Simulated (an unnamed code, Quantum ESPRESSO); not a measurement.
# stanene, 1 layer: the gap with spin-orbit coupling at a withheld member of a series

How the rows were computed: Quantum ESPRESSO 7.5, PBE, GBRV ultrasoft. Cell and atoms are first relaxed; each strained cell is then held and the atoms relax in it. A periodic run with 15 Å of vacuum in the starting cell gives the vacuum levels, and bands follow along a path. The bands are repeated with spin-orbit coupling and fully relativistic files. The series steps biaxial strain.

| biaxial strain | gap with spin-orbit coupling (eV) |
| --- | --- |
| -4 % | −0.713 |
| -3 % | −0.577 |
| -2 % | −0.463 |
| -1 % | −0.328 |
| 0 % | −0.073 |
| 1 % | 0.019 |
| 2 % | 0.077 |
| 3 % | −0.094 |

**Question.** What is the gap with spin-orbit coupling at 4 %?

**Worked estimate.** The rows at 2 % and 3 % give a slope of (−0.094 − (0.077))/(3 − (2)) = −0.171, so a straight line gives −0.265 eV. A parabola through these and the row at 1 % gives −0.494 eV.

What the calculation gave: −0.241 eV. The line misses by −0.024 and the parabola by −0.253 eV. The line does better here.

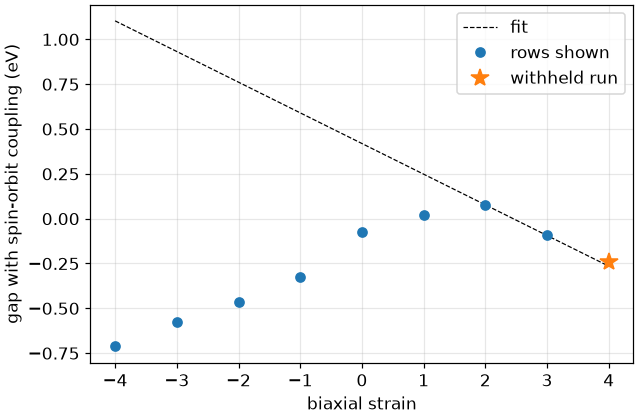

The rows shown, the fit and the withheld run.

**Limits.** Semilocal gaps are too small; the 1×1 cell can't ripple over many cells under compression as a free sheet would. The relaxed reference cell is not at the least energy of this series, so the strains count from a biased zero.

Wall times in the study that this comes from, which may hold more runs than are used here (Sn, 2 atoms), all on 4 MPI ranks of Arm Neoverse V1, shared host:

| program | run | level | k-mesh | cutoff | runs | wall time |
| --- | --- | --- | --- | --- | --- | --- |
| Quantum ESPRESSO's pw.x | relaxation of atoms | PBE | 6×6×1 | 50 Ry | 9 | 60 s to 3.4 min each |
| Quantum ESPRESSO's pw.x | SCF | PBE | 6×6×1 | 40 Ry | 9 | 11 to 13 s each |
| Quantum ESPRESSO's pp.x | post-processing | PBE | – | – | 9 | 0.89 to 0.95 s each |
| Quantum ESPRESSO's pw.x | bands at fixed density | PBE | – | 40 Ry | 9 | 30 to 32 s each |
| Quantum ESPRESSO's pw.x | SCF | PBE, spin-orbit | 6×6×1 | 64 Ry | 9 | 37 to 50 s each |
| Quantum ESPRESSO's pw.x | bands at fixed density | PBE, spin-orbit | – | 64 Ry | 9 | 93 s to 1.8 min each |

Each time is that of one step. Some steps read the files of earlier runs, which need not all be listed here.
